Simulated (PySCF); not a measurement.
**C₈H₁₂N₂: density, localisation and related maps**

```xyz
22

C    -2.9923    1.0388    2.1474
C    -2.0452    0.5775    1.5803
C    -0.9215    0.0042    0.8615
C    -1.4120   -1.1562   -0.0309
C    -2.1893   -0.6834   -1.1454
N    -2.7927   -0.2991   -2.0375
C    -0.2054    1.1026    0.0595
C     0.9708    0.5733   -0.7598
N     1.8486   -0.2487    0.0554
C     2.9837   -0.7633   -0.6833
H    -3.8144    1.4464    2.6555
H    -0.2153   -0.4182    1.5853
H    -2.0304   -1.8378    0.5603
H    -0.5483   -1.7068   -0.4103
H     0.1528    1.8581    0.7638
H    -0.9164    1.5846   -0.6149
H     0.6071   -0.0478   -1.5843
H     1.4988    1.4320   -1.2124
H     2.1834    0.3035    0.8416
H     2.6191   -1.4195   -1.4749
H     3.6114   -1.3445   -0.0098
H     3.5969    0.0237   -1.1478
```

Geometry: GFN2-xTB.

The calculation used PBE0/pcSseg-1, SCF density, gas phase, non-relativistic (PySCF 2.14.0).

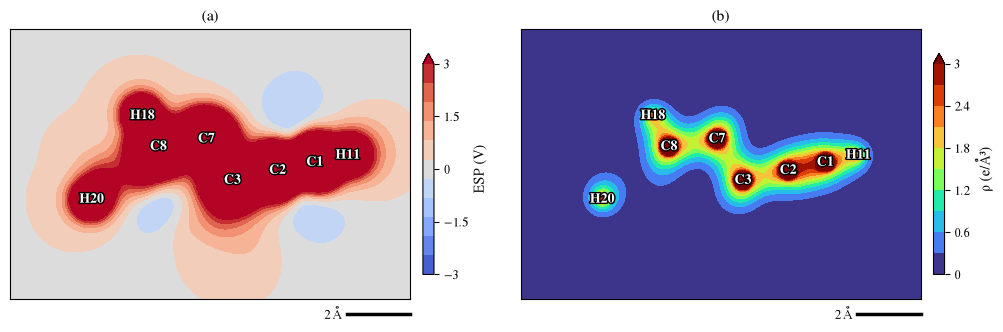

Figure 1. (a) molecular electrostatic potential; (b) total electron density on the plane of atoms C2, C3 and C7.

Question: What does the map show?

Answer: The section cuts through C and H sites.
C–C (1.20 Å): ρ at the midpoint is about 2.8 e/Å³.
C–H (1.05 Å): ρ is about 2.1 e/Å³ halfway.
In this plane, outside the dense part of the molecule, the potential is most negative (−0.8 V) near C1.

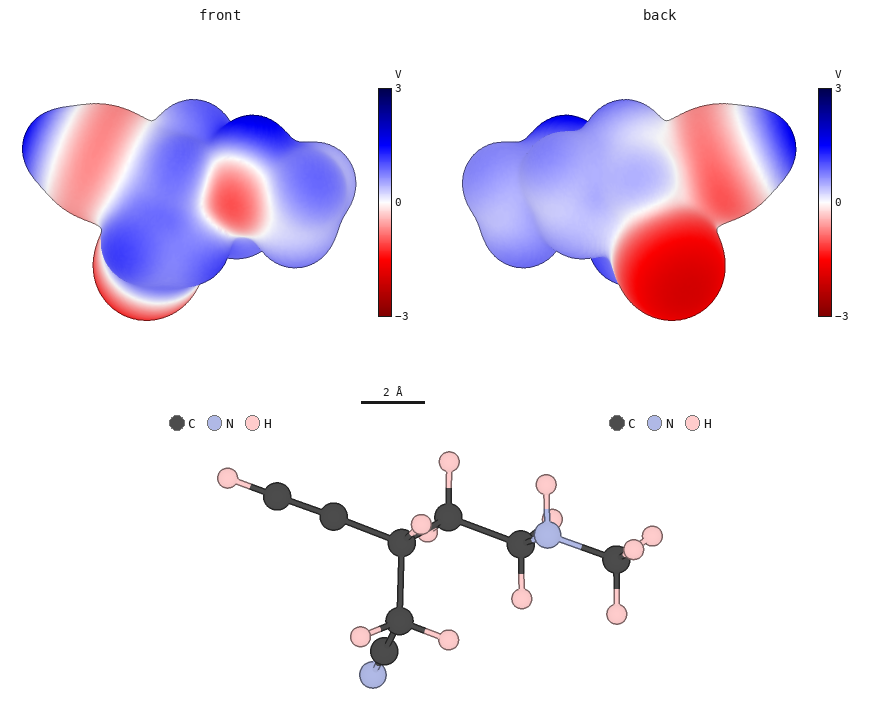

Figure 2. The electrostatic potential painted on the density surface at 0.002 e/bohr³, seen from the front and from behind; red is negative and blue positive. The bare structure is drawn below in the same view.

Question: Which sites attract a positive test charge, and which a negative one?

Answer: A positive charge is drawn to the negative regions and a negative charge to the positive ones. The most negative region (about −2.0 V) lies over N6, the most positive (about +1.6 V) over H19. N6 is a likely acceptor of a hydrogen bond.

Question: How polar is the molecule by this calculation?

Answer: Its dipole moment is 4.35 D.

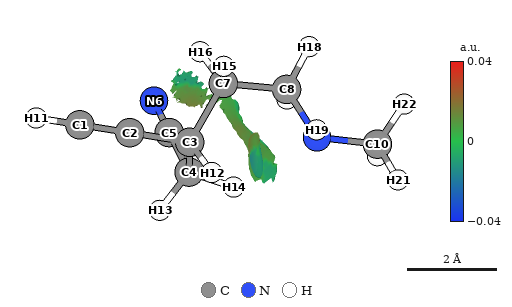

Figure 3. Non-covalent interaction (NCI) plot: the surface where the reduced density gradient is 0.6, for densities under 0.05 a.u., coloured by sign(λ₂)ρ; seen from one side.

Question: Identify the weak interactions.

Answer: Between N9 and C8 on one side and C3 and H12 on the other: a weak contact, attractive (blue-green) on one side and crowded (olive to red) on the other.

The PBE0/pcSseg-1 NMR shielding run behind this (22 atoms in its input) needed 59 s of wall time on one thread of Arm Neoverse V2, with a peak memory of 1 GiB. The host was shared with other jobs.
